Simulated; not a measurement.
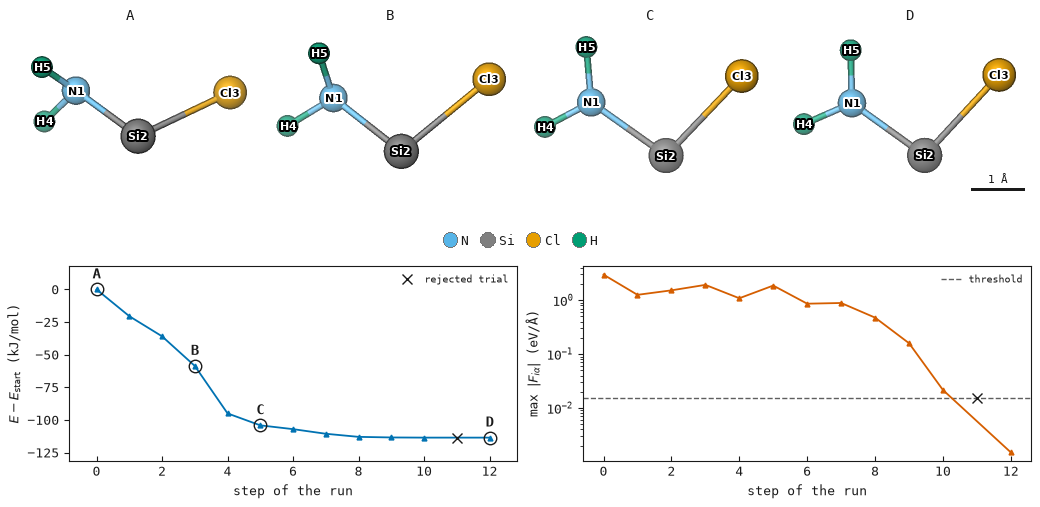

Frames of a relaxation of SiNH₂Cl, marked on the history of the run. Style: ball-and-stick. Shown from a free direction.

The run was meant to prepare an end point of a later path (inversion) calculation, from a guessed geometry; whether the relaxed structure still is that end point isn't judged here.

Method: RKS r2SCAN-D4/6-31G*. Settings: no spin polarisation; force threshold 0.015 eV/Å; at most 40 steps.

### What happens along the run?

The largest move after the best rigid fit is that of H5, 0.78 Å. By element the largest moves are H 0.78 Å, Si 0.67 Å, Cl 0.58 Å, N 0.27 Å. Among the contacts that change: Si2–Cl3 2.052 → 2.125 Å, N1–Si2 1.654 → 1.716 Å, N1–H4 0.991 → 1.015 Å. Among the angles between lasting bonds that change: Si2–N1–H5 114.3° → 126.5°, H4–N1–H5 101.5° → 112.7°, Si2–N1–H4 111.1° → 120.9°. After 11 accepted moves (12 points after the start) the energy has fallen by 113.5 kJ/mol. The largest force component goes from 3 to 0.0015 eV/Å. The line search rejected the trial step at point 11 of the run, counted from 0. The run took 12 s on 1 thread of AMD EPYC 9R45 96-Core Processor (Zen 5), on a shared host, peak memory 0.15 GiB. From step 0 to 3: H5 moves most (0.44 Å), energy −58.6 kJ/mol. From step 3 to 5: Si2 moves most (0.39 Å), energy −45.5 kJ/mol. From step 5 to 12: H5 moves most (0.10 Å), energy −9.40 kJ/mol.

```csv
step,"E − E(0), kJ/mol","largest force component, eV/Å",note
0,0.00,2.9801,
1,-20.47,1.2577,
2,-35.88,1.5237,
3,-58.57,1.9250,
4,-94.92,1.0866,
5,-104.06,1.8689,
6,-106.97,0.8614,
7,-110.51,0.8877,
8,-112.88,0.4750,
9,-113.33,0.1592,
10,-113.46,0.0215,
11,-113.44,0.0155,rejected
12,-113.46,0.0015,
```
